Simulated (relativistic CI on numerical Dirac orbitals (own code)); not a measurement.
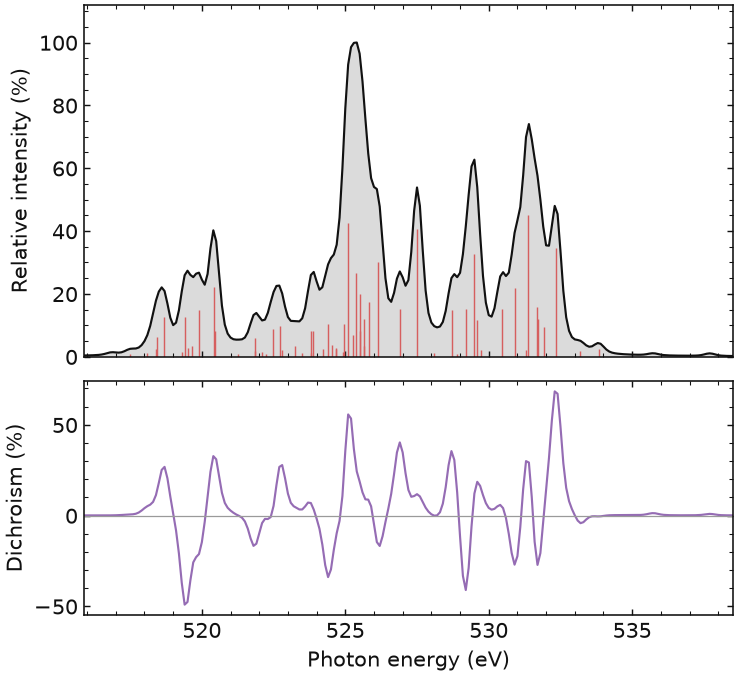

L₂,₃ X-ray absorption of V V (V⁴⁺), [Ar] 3d, in a field of Oh symmetry with 10Dq = 34,050 cm⁻¹. Sticks are the strongest transitions, on a scale of their own. Multiplet model: relativistic Dirac–Coulomb–Breit theory, one configuration a step, Slater integrals scaled by 0.8, 10 K, Voigt broadening (Lorentzian 0.24 eV, Gaussian 0.3 eV full widths), computed with a radial Dirac CI code. Dichroism is for the ground state at zero temperature, magnetised by an exchange field of 10 meV on Sz.

Q: Give the peaks, the centroid and the ground-state spin.

A: The main maxima lie at 519.5 eV (27), 519.9 eV (27), 520.4 eV (40), 523.9 eV (27), 525.4 eV (100), 526.9 eV (27), 527.5 eV (54), 528.8 eV (26), 529.5 eV (63), 530.5 eV (27), 531.4 eV (74) and 532.3 eV (48), heights in % of the largest; the centroid is at 526.6 eV. The ground state has S = 0.50. The circular dichroism (Δm = −1 less Δm = +1) is largest at 532.3 eV, 68 % of the isotropic maximum. The magnetised ground state has ⟨Lz⟩ = 1.00 and ⟨Sz⟩ = −0.50.

Caveat: free-ion energies, so absolute edge positions are off by a few eV from solids.
